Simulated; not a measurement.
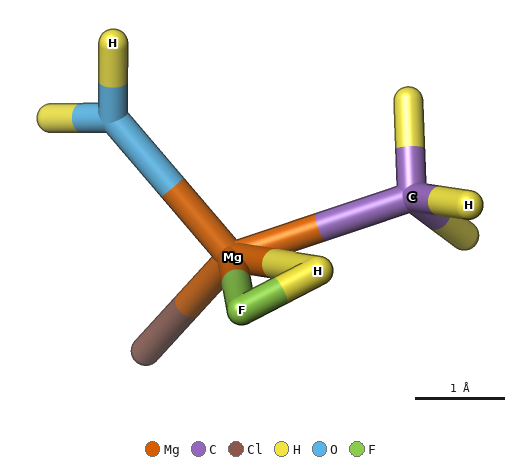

Figure 1. The starting structure (stick view, seen at a tilt). Sticks mark near contacts.

# CH6ClFMgO: molecular dynamics (part 1 of 5)

CH6ClFMgO, computed with RHF/6-31G*.

It belongs to a series of runs on one base structure; here: dynamics from the highest image of the converged band.

Input file
```yaml
crystal:
  periodic: [false, false, false]
  atoms:
    - { symbol: Mg, position_ang: [-0.80501, 0.136025, -0.252617] }
    - { symbol: C, position_ang: [0.572256, -1.393564, 0.587398] }
    - { symbol: Cl, position_ang: [-2.491148, 0.237264, -1.752952] }
    - { symbol: H, position_ang: [1.145995, 2.051917, -0.863589] }
    - { symbol: O, position_ang: [0.26476, 1.731091, -1.011664] }
    - { symbol: H, position_ang: [-0.252946, -0.248162, 1.583107] }
    - { symbol: F, position_ang: [-0.870364, 0.527979, 1.717736] }
    - { symbol: H, position_ang: [0.886663, -1.714217, 1.583144] }
    - { symbol: H, position_ang: [1.504656, -1.191771, 0.055036] }
    - { symbol: H, position_ang: [0.148197, -2.292017, 0.134908] }
    - { symbol: H, position_ang: [-0.103164, 2.155456, -1.780508] }
basis:
  gaussian: { orbitals: "6-31G*" }
hamiltonian:
  xc: hf
md:
  timestep: 0.5
  n_steps: 200
  ensemble: nve
  temperature: 300.0
  initial_velocities: maxwell_boltzmann
  seed: 7927
```

Hardware: 2 threads of Intel Xeon @ 2.50GHz (Skylake/Cascade Lake), 16 GiB of memory available, shared host.

Run as:
```bash
dft run input.yaml --threads 2 --pin off --max-ram 3072MiB --backend cpu --events-out ev --progress --plain --runs-dir out
```

Log
```
Engine: dft, x86_64-unknown-linux-gnu
Functional definition: HF
  exchange = exact_x
  correlation = 0
978 factors; integrals over basis functions are off by at most 3.8e-4 eV
mean field evaluation 1: about -23802.2252 eV, gradient 3.8e1 eV
mean field evaluation 2: about -23802.2984 eV, gradient 3.8e1 eV
mean field evaluation 4: about -23805.3772 eV, gradient 2.8e0 eV
mean field evaluation 8: about -23805.4068 eV, gradient 2.1e-4 eV
mean field -23805.40683727 eV, -874.8325653853 hartree, gradient 2.3e-5 eV, S^2 0.000000; 0 other end points of the search recorded, 0 dependent functions left out
the calculation of the forces begins
reference -23805.40683727 eV, -874.8325653853 hartree; 29, 29 occupied and 66, 66 virtual orbitals, 978 factors
md step     0: t =     0.00 fs  T =   300.0 K  F+E_penalty+E_count = -23805.40683727 eV  E_kin = 0.349002 eV  conserved = -23805.05783527 eV  (34 SCF iters)
these checks for a lower state are left out or cut short: starts, cluster_reference, orbital_swaps, neighbouring_geometries, increment
978 factors; integrals over basis functions are off by at most 3.8e-4 eV
mean field evaluation 16: about -23805.3985 eV, gradient 2.3e-3 eV
mean field -23805.39846370 eV, -874.8322576624 hartree, gradient 3.3e-5 eV, S^2 0.000000; 0 other end points of the search recorded, 0 dependent functions left out
the calculation of the forces begins
reference -23805.39846370 eV, -874.8322576624 hartree; 29, 29 occupied and 66, 66 virtual orbitals, 978 factors
md step     1: t =     0.50 fs  T =   293.0 K  F+E_penalty+E_count = -23805.39846370 eV  E_kin = 0.340812 eV  conserved = -23805.05765183 eV  (33 SCF iters)
[... from here on the SCF iterations and repeated set-up lines of each step are left out, up to the last step ...]
md step     2: t =     1.00 fs  T =   274.3 K  F+E_penalty+E_count = -23805.37640951 eV  E_kin = 0.319149 eV  conserved = -23805.05726089 eV  (32 SCF iters)
md step     3: t =     1.50 fs  T =   249.2 K  F+E_penalty+E_count = -23805.34667321 eV  E_kin = 0.289863 eV  conserved = -23805.05681048 eV  (33 SCF iters)
md step     4: t =     2.00 fs  T =   223.3 K  F+E_penalty+E_count = -23805.31626268 eV  E_kin = 0.259823 eV  conserved = -23805.05643981 eV  (33 SCF iters)
md step     5: t =     2.50 fs  T =   201.8 K  F+E_penalty+E_count = -23805.29098760 eV  E_kin = 0.234748 eV  conserved = -23805.05623971 eV  (26 SCF iters)
md step     6: t =     3.00 fs  T =   187.2 K  F+E_penalty+E_count = -23805.27399877 eV  E_kin = 0.217763 eV  conserved = -23805.05623604 eV  (26 SCF iters)
md step     7: t =     3.50 fs  T =   179.6 K  F+E_penalty+E_count = -23805.26537325 eV  E_kin = 0.208986 eV  conserved = -23805.05638731 eV  (26 SCF iters)
md step     8: t =     4.00 fs  T =   177.2 K  F+E_penalty+E_count = -23805.26278041 eV  E_kin = 0.206182 eV  conserved = -23805.05659880 eV  (26 SCF iters)
md step     9: t =     4.50 fs  T =   177.3 K  F+E_penalty+E_count = -23805.26298800 eV  E_kin = 0.206231 eV  conserved = -23805.05675665 eV  (33 SCF iters)
md step    10: t =     5.00 fs  T =   177.8 K  F+E_penalty+E_count = -23805.26362348 eV  E_kin = 0.206838 eV  conserved = -23805.05678518 eV  (33 SCF iters)
md step    11: t =     5.50 fs  T =   178.5 K  F+E_penalty+E_count = -23805.26431097 eV  E_kin = 0.207616 eV  conserved = -23805.05669498 eV  (33 SCF iters)
md step    12: t =     6.00 fs  T =   180.4 K  F+E_penalty+E_count = -23805.26648269 eV  E_kin = 0.209906 eV  conserved = -23805.05657687 eV  (33 SCF iters)
md step    13: t =     6.50 fs  T =   185.2 K  F+E_penalty+E_count = -23805.27200311 eV  E_kin = 0.215474 eV  conserved = -23805.05652903 eV  (33 SCF iters)
md step    14: t =     7.00 fs  T =   193.5 K  F+E_penalty+E_count = -23805.28168478 eV  E_kin = 0.225100 eV  conserved = -23805.05658487 eV  (33 SCF iters)
md step    15: t =     7.50 fs  T =   204.6 K  F+E_penalty+E_count = -23805.29475674 eV  E_kin = 0.238046 eV  conserved = -23805.05671068 eV  (33 SCF iters)
md step    16: t =     8.00 fs  T =   217.0 K  F+E_penalty+E_count = -23805.30933713 eV  E_kin = 0.252479 eV  conserved = -23805.05685850 eV  (33 SCF iters)
md step    17: t =     8.50 fs  T =   228.8 K  F+E_penalty+E_count = -23805.32317492 eV  E_kin = 0.266176 eV  conserved = -23805.05699851 eV  (33 SCF iters)
md step    18: t =     9.00 fs  T =   238.1 K  F+E_penalty+E_count = -23805.33415095 eV  E_kin = 0.277039 eV  conserved = -23805.05711215 eV  (33 SCF iters)
md step    19: t =     9.50 fs  T =   243.6 K  F+E_penalty+E_count = -23805.34057928 eV  E_kin = 0.283397 eV  conserved = -23805.05718186 eV  (33 SCF iters)
md step    20: t =    10.00 fs  T =   244.3 K  F+E_penalty+E_count = -23805.34144341 eV  E_kin = 0.284244 eV  conserved = -23805.05719898 eV  (33 SCF iters)
md step    21: t =    10.50 fs  T =   240.1 K  F+E_penalty+E_count = -23805.33648743 eV  E_kin = 0.279314 eV  conserved = -23805.05717307 eV  (35 SCF iters)
md step    22: t =    11.00 fs  T =   231.2 K  F+E_penalty+E_count = -23805.32605890 eV  E_kin = 0.268935 eV  conserved = -23805.05712436 eV  (32 SCF iters)
md step    23: t =    11.50 fs  T =   218.1 K  F+E_penalty+E_count = -23805.31082743 eV  E_kin = 0.253765 eV  conserved = -23805.05706246 eV  (33 SCF iters)
md step    24: t =    12.00 fs  T =   201.8 K  F+E_penalty+E_count = -23805.29168951 eV  E_kin = 0.234720 eV  conserved = -23805.05696905 eV  (33 SCF iters)
md step    25: t =    12.50 fs  T =   183.3 K  F+E_penalty+E_count = -23805.27009083 eV  E_kin = 0.213286 eV  conserved = -23805.05680436 eV  (34 SCF iters)
md step    26: t =    13.00 fs  T =   165.1 K  F+E_penalty+E_count = -23805.24863176 eV  E_kin = 0.192087 eV  conserved = -23805.05654523 eV  (33 SCF iters)
md step    27: t =    13.50 fs  T =   150.5 K  F+E_penalty+E_count = -23805.23136879 eV  E_kin = 0.175135 eV  conserved = -23805.05623411 eV  (32 SCF iters)
md step    28: t =    14.00 fs  T =   143.6 K  F+E_penalty+E_count = -23805.22309311 eV  E_kin = 0.167100 eV  conserved = -23805.05599297 eV  (32 SCF iters)
md step    29: t =    14.50 fs  T =   147.4 K  F+E_penalty+E_count = -23805.22743989 eV  E_kin = 0.171478 eV  conserved = -23805.05596178 eV  (33 SCF iters)
md step    30: t =    15.00 fs  T =   162.1 K  F+E_penalty+E_count = -23805.24478796 eV  E_kin = 0.188597 eV  conserved = -23805.05619135 eV  (34 SCF iters)
md step    31: t =    15.50 fs  T =   184.8 K  F+E_penalty+E_count = -23805.27153206 eV  E_kin = 0.214947 eV  conserved = -23805.05658545 eV  (34 SCF iters)
md step    32: t =    16.00 fs  T =   210.3 K  F+E_penalty+E_count = -23805.30156625 eV  E_kin = 0.244616 eV  conserved = -23805.05695053 eV  (33 SCF iters)
md step    33: t =    16.50 fs  T =   233.9 K  F+E_penalty+E_count = -23805.32924074 eV  E_kin = 0.272132 eV  conserved = -23805.05710841 eV  (33 SCF iters)
md step    34: t =    17.00 fs  T =   253.7 K  F+E_penalty+E_count = -23805.35210059 eV  E_kin = 0.295113 eV  conserved = -23805.05698761 eV  (32 SCF iters)
md step    35: t =    17.50 fs  T =   271.1 K  F+E_penalty+E_count = -23805.37200848 eV  E_kin = 0.315364 eV  conserved = -23805.05664442 eV  (33 SCF iters)
md step    36: t =    18.00 fs  T =   290.6 K  F+E_penalty+E_count = -23805.39427320 eV  E_kin = 0.338047 eV  conserved = -23805.05622661 eV  (33 SCF iters)
md step    37: t =    18.50 fs  T =   317.6 K  F+E_penalty+E_count = -23805.42537719 eV  E_kin = 0.369483 eV  conserved = -23805.05589439 eV  (33 SCF iters)
md step    38: t =    19.00 fs  T =   356.5 K  F+E_penalty+E_count = -23805.47051831 eV  E_kin = 0.414775 eV  conserved = -23805.05574352 eV  (33 SCF iters)
md step    39: t =    19.50 fs  T =   409.5 K  F+E_penalty+E_count = -23805.53216070 eV  E_kin = 0.476386 eV  conserved = -23805.05577506 eV  (33 SCF iters)
md step    40: t =    20.00 fs  T =   476.3 K  F+E_penalty+E_count = -23805.61007440 eV  E_kin = 0.554134 eV  conserved = -23805.05594015 eV  (33 SCF iters)
md step    41: t =    20.50 fs  T =   555.3 K  F+E_penalty+E_count = -23805.70222036 eV  E_kin = 0.645974 eV  conserved = -23805.05624639 eV  (33 SCF iters)
md step    42: t =    21.00 fs  T =   643.0 K  F+E_penalty+E_count = -23805.80491492 eV  E_kin = 0.748038 eV  conserved = -23805.05687675 eV  (33 SCF iters)
md step    43: t =    21.50 fs  T =   732.6 K  F+E_penalty+E_count = -23805.91053569 eV  E_kin = 0.852299 eV  conserved = -23805.05823623 eV  (35 SCF iters)
md step    44: t =    22.00 fs  T =   809.3 K  F+E_penalty+E_count = -23806.00224037 eV  E_kin = 0.941481 eV  conserved = -23805.06075910 eV  (33 SCF iters)
md step    45: t =    22.50 fs  T =   846.4 K  F+E_penalty+E_count = -23806.04891370 eV  E_kin = 0.984665 eV  conserved = -23805.06424917 eV  (32 SCF iters)
md step    46: t =    23.00 fs  T =   811.2 K  F+E_penalty+E_count = -23806.01041275 eV  E_kin = 0.943647 eV  conserved = -23805.06676537 eV  (32 SCF iters)
md step    47: t =    23.50 fs  T =   690.8 K  F+E_penalty+E_count = -23805.86807979 eV  E_kin = 0.803648 eV  conserved = -23805.06443185 eV  (32 SCF iters)
md step    48: t =    24.00 fs  T =   534.7 K  F+E_penalty+E_count = -23805.67763346 eV  E_kin = 0.622047 eV  conserved = -23805.05558671 eV  (32 SCF iters)
md step    49: t =    24.50 fs  T =   458.2 K  F+E_penalty+E_count = -23805.58065354 eV  E_kin = 0.533010 eV  conserved = -23805.04764394 eV  (31 SCF iters)
md step    50: t =    25.00 fs  T =   551.8 K  F+E_penalty+E_count = -23805.69277749 eV  E_kin = 0.641947 eV  conserved = -23805.05083066 eV  (33 SCF iters)
md step    51: t =    25.50 fs  T =   778.8 K  F+E_penalty+E_count = -23805.96749287 eV  E_kin = 0.906006 eV  conserved = -23805.06148724 eV  (32 SCF iters)
md step    52: t =    26.00 fs  T =  1011.2 K  F+E_penalty+E_count = -23806.24461376 eV  E_kin = 1.176351 eV  conserved = -23805.06826245 eV  (32 SCF iters)
md step    53: t =    26.50 fs  T =  1151.6 K  F+E_penalty+E_count = -23806.40772406 eV  E_kin = 1.339722 eV  conserved = -23805.06800232 eV  (32 SCF iters)
md step    54: t =    27.00 fs  T =  1183.8 K  F+E_penalty+E_count = -23806.44143732 eV  E_kin = 1.377175 eV  conserved = -23805.06426233 eV  (32 SCF iters)
md step    55: t =    27.50 fs  T =  1141.8 K  F+E_penalty+E_count = -23806.38876207 eV  E_kin = 1.328316 eV  conserved = -23805.06044588 eV  (31 SCF iters)
md step    56: t =    28.00 fs  T =  1068.5 K  F+E_penalty+E_count = -23806.30089374 eV  E_kin = 1.243011 eV  conserved = -23805.05788308 eV  (32 SCF iters)
md step    57: t =    28.50 fs  T =   995.2 K  F+E_penalty+E_count = -23806.21437803 eV  E_kin = 1.157787 eV  conserved = -23805.05659107 eV  (33 SCF iters)
md step    58: t =    29.00 fs  T =   939.0 K  F+E_penalty+E_count = -23806.14848106 eV  E_kin = 1.092365 eV  conserved = -23805.05611563 eV  (32 SCF iters)
md step    59: t =    29.50 fs  T =   906.7 K  F+E_penalty+E_count = -23806.11074168 eV  E_kin = 1.054770 eV  conserved = -23805.05597215 eV  (34 SCF iters)
md step    60: t =    30.00 fs  T =   900.7 K  F+E_penalty+E_count = -23806.10370810 eV  E_kin = 1.047872 eV  conserved = -23805.05583573 eV  (34 SCF iters)
md step    61: t =    30.50 fs  T =   923.3 K  F+E_penalty+E_count = -23806.12965566 eV  E_kin = 1.074056 eV  conserved = -23805.05559973 eV  (33 SCF iters)
md step    62: t =    31.00 fs  T =   977.2 K  F+E_penalty+E_count = -23806.19220454 eV  E_kin = 1.136850 eV  conserved = -23805.05535439 eV  (34 SCF iters)
md step    63: t =    31.50 fs  T =  1065.6 K  F+E_penalty+E_count = -23806.29504388 eV  E_kin = 1.239713 eV  conserved = -23805.05533126 eV  (33 SCF iters)
md step    64: t =    32.00 fs  T =  1188.6 K  F+E_penalty+E_count = -23806.43854217 eV  E_kin = 1.382690 eV  conserved = -23805.05585176 eV  (33 SCF iters)
md step    65: t =    32.50 fs  T =  1339.1 K  F+E_penalty+E_count = -23806.61506002 eV  E_kin = 1.557792 eV  conserved = -23805.05726839 eV  (35 SCF iters)
md step    66: t =    33.00 fs  T =  1499.3 K  F+E_penalty+E_count = -23806.80400401 eV  E_kin = 1.744174 eV  conserved = -23805.05982971 eV  (32 SCF iters)
md step    67: t =    33.50 fs  T =  1638.0 K  F+E_penalty+E_count = -23806.96891909 eV  E_kin = 1.905571 eV  conserved = -23805.06334810 eV  (32 SCF iters)
md step    68: t =    34.00 fs  T =  1715.1 K  F+E_penalty+E_count = -23807.06184645 eV  E_kin = 1.995263 eV  conserved = -23805.06658371 eV  (32 SCF iters)
md step    69: t =    34.50 fs  T =  1699.3 K  F+E_penalty+E_count = -23807.04362311 eV  E_kin = 1.976831 eV  conserved = -23805.06679208 eV  (32 SCF iters)
md step    70: t =    35.00 fs  T =  1600.9 K  F+E_penalty+E_count = -23806.92378621 eV  E_kin = 1.862422 eV  conserved = -23805.06136455 eV  (32 SCF iters)
md step    71: t =    35.50 fs  T =  1494.8 K  F+E_penalty+E_count = -23806.79186775 eV  E_kin = 1.739000 eV  conserved = -23805.05286739 eV  (32 SCF iters)
md step    72: t =    36.00 fs  T =  1481.0 K  F+E_penalty+E_count = -23806.77292965 eV  E_kin = 1.722923 eV  conserved = -23805.05000673 eV  (31 SCF iters)
md step    73: t =    36.50 fs  T =  1591.3 K  F+E_penalty+E_count = -23806.90750269 eV  E_kin = 1.851278 eV  conserved = -23805.05622443 eV  (32 SCF iters)
md step    74: t =    37.00 fs  T =  1755.4 K  F+E_penalty+E_count = -23807.10620920 eV  E_kin = 2.042111 eV  conserved = -23805.06409820 eV  (32 SCF iters)
md step    75: t =    37.50 fs  T =  1875.1 K  F+E_penalty+E_count = -23807.24827687 eV  E_kin = 2.181348 eV  conserved = -23805.06692857 eV  (32 SCF iters)
md step    76: t =    38.00 fs  T =  1903.6 K  F+E_penalty+E_count = -23807.27956416 eV  E_kin = 2.214490 eV  conserved = -23805.06507460 eV  (32 SCF iters)
md step    77: t =    38.50 fs  T =  1852.3 K  F+E_penalty+E_count = -23807.21654793 eV  E_kin = 2.154893 eV  conserved = -23805.06165493 eV  (32 SCF iters)
md step    78: t =    39.00 fs  T =  1758.4 K  F+E_penalty+E_count = -23807.10438164 eV  E_kin = 2.045606 eV  conserved = -23805.05877518 eV  (32 SCF iters)
md step    79: t =    39.50 fs  T =  1656.8 K  F+E_penalty+E_count = -23806.98446297 eV  E_kin = 1.927429 eV  conserved = -23805.05703396 eV  (31 SCF iters)
md step    80: t =    40.00 fs  T =  1570.5 K  F+E_penalty+E_count = -23806.88327425 eV  E_kin = 1.827072 eV  conserved = -23805.05620236 eV  (32 SCF iters)
md step    81: t =    40.50 fs  T =  1511.5 K  F+E_penalty+E_count = -23806.81424208 eV  E_kin = 1.758379 eV  conserved = -23805.05586349 eV  (31 SCF iters)
md step    82: t =    41.00 fs  T =  1484.9 K  F+E_penalty+E_count = -23806.78323273 eV  E_kin = 1.727485 eV  conserved = -23805.05574736 eV  (32 SCF iters)
md step    83: t =    41.50 fs  T =  1492.7 K  F+E_penalty+E_count = -23806.79237702 eV  E_kin = 1.736570 eV  conserved = -23805.05580684 eV  (32 SCF iters)
md step    84: t =    42.00 fs  T =  1534.0 K  F+E_penalty+E_count = -23806.84078357 eV  E_kin = 1.784612 eV  conserved = -23805.05617183 eV  (32 SCF iters)
md step    85: t =    42.50 fs  T =  1603.7 K  F+E_penalty+E_count = -23806.92268861 eV  E_kin = 1.865606 eV  conserved = -23805.05708248 eV  (31 SCF iters)
md step    86: t =    43.00 fs  T =  1689.4 K  F+E_penalty+E_count = -23807.02410714 eV  E_kin = 1.965308 eV  conserved = -23805.05879886 eV  (32 SCF iters)
md step    87: t =    43.50 fs  T =  1769.2 K  F+E_penalty+E_count = -23807.11960302 eV  E_kin = 2.058220 eV  conserved = -23805.06138334 eV  (31 SCF iters)
md step    88: t =    44.00 fs  T =  1812.4 K  F+E_penalty+E_count = -23807.17273518 eV  E_kin = 2.108494 eV  conserved = -23805.06424079 eV  (35 SCF iters)
md step    89: t =    44.50 fs  T =  1789.1 K  F+E_penalty+E_count = -23807.14692495 eV  E_kin = 2.081352 eV  conserved = -23805.06557265 eV  (31 SCF iters)
md step    90: t =    45.00 fs  T =  1693.6 K  F+E_penalty+E_count = -23807.03311105 eV  E_kin = 1.970256 eV  conserved = -23805.06285470 eV  (31 SCF iters)
md step    91: t =    45.50 fs  T =  1570.6 K  F+E_penalty+E_count = -23806.88326885 eV  E_kin = 1.827186 eV  conserved = -23805.05608277 eV  (31 SCF iters)
md step    92: t =    46.00 fs  T =  1505.5 K  F+E_penalty+E_count = -23806.80247804 eV  E_kin = 1.751386 eV  conserved = -23805.05109220 eV  (32 SCF iters)
md step    93: t =    46.50 fs  T =  1555.0 K  F+E_penalty+E_count = -23806.86292969 eV  E_kin = 1.808950 eV  conserved = -23805.05397924 eV  (32 SCF iters)
md step    94: t =    47.00 fs  T =  1685.1 K  F+E_penalty+E_count = -23807.02204155 eV  E_kin = 1.960344 eV  conserved = -23805.06169719 eV  (32 SCF iters)
md step    95: t =    47.50 fs  T =  1802.6 K  F+E_penalty+E_count = -23807.16365366 eV  E_kin = 2.096982 eV  conserved = -23805.06667198 eV  (32 SCF iters)
md step    96: t =    48.00 fs  T =  1837.7 K  F+E_penalty+E_count = -23807.20426948 eV  E_kin = 2.137855 eV  conserved = -23805.06641411 eV  (32 SCF iters)
md step    97: t =    48.50 fs  T =  1781.6 K  F+E_penalty+E_count = -23807.13581836 eV  E_kin = 2.072654 eV  conserved = -23805.06316457 eV  (31 SCF iters)
md step    98: t =    49.00 fs  T =  1666.9 K  F+E_penalty+E_count = -23806.99880824 eV  E_kin = 1.939202 eV  conserved = -23805.05960591 eV  (32 SCF iters)
md step    99: t =    49.50 fs  T =  1535.3 K  F+E_penalty+E_count = -23806.84316194 eV  E_kin = 1.786066 eV  conserved = -23805.05709639 eV  (31 SCF iters)
md step   100: t =    50.00 fs  T =  1418.5 K  F+E_penalty+E_count = -23806.70607869 eV  E_kin = 1.650246 eV  conserved = -23805.05583228 eV  (32 SCF iters)
md step   101: t =    50.50 fs  T =  1334.0 K  F+E_penalty+E_count = -23806.60727886 eV  E_kin = 1.551854 eV  conserved = -23805.05542450 eV  (32 SCF iters)
md step   102: t =    51.00 fs  T =  1288.0 K  F+E_penalty+E_count = -23806.55371674 eV  E_kin = 1.498331 eV  conserved = -23805.05538597 eV  (32 SCF iters)
md step   103: t =    51.50 fs  T =  1281.6 K  F+E_penalty+E_count = -23806.54640524 eV  E_kin = 1.490986 eV  conserved = -23805.05541880 eV  (32 SCF iters)
md step   104: t =    52.00 fs  T =  1314.6 K  F+E_penalty+E_count = -23806.58482749 eV  E_kin = 1.529340 eV  conserved = -23805.05548718 eV  (31 SCF iters)
md step   105: t =    52.50 fs  T =  1385.5 K  F+E_penalty+E_count = -23806.66758912 eV  E_kin = 1.611840 eV  conserved = -23805.05574958 eV  (32 SCF iters)
md step   106: t =    53.00 fs  T =  1490.3 K  F+E_penalty+E_count = -23806.79016296 eV  E_kin = 1.733712 eV  conserved = -23805.05645086 eV  (32 SCF iters)
md step   107: t =    53.50 fs  T =  1619.1 K  F+E_penalty+E_count = -23806.94134371 eV  E_kin = 1.883524 eV  conserved = -23805.05781962 eV  (31 SCF iters)
md step   108: t =    54.00 fs  T =  1753.7 K  F+E_penalty+E_count = -23807.10010259 eV  E_kin = 2.040172 eV  conserved = -23805.05993035 eV  (31 SCF iters)
md step   109: t =    54.50 fs  T =  1867.6 K  F+E_penalty+E_count = -23807.23508865 eV  E_kin = 2.172636 eV  conserved = -23805.06245244 eV  (31 SCF iters)
md step   110: t =    55.00 fs  T =  1930.8 K  F+E_penalty+E_count = -23807.31054193 eV  E_kin = 2.246229 eV  conserved = -23805.06431276 eV  (32 SCF iters)
md step   111: t =    55.50 fs  T =  1924.7 K  F+E_penalty+E_count = -23807.30290268 eV  E_kin = 2.239135 eV  conserved = -23805.06376729 eV  (34 SCF iters)
md step   112: t =    56.00 fs  T =  1861.3 K  F+E_penalty+E_count = -23807.22525096 eV  E_kin = 2.165359 eV  conserved = -23805.05989212 eV  (32 SCF iters)
```

The run behind this (11 atoms in its input) needed 6.1 min of wall time on 2 threads of Intel Xeon Platinum 8259CL (Skylake/Cascade Lake). The machine was shared, and the program was a development build.
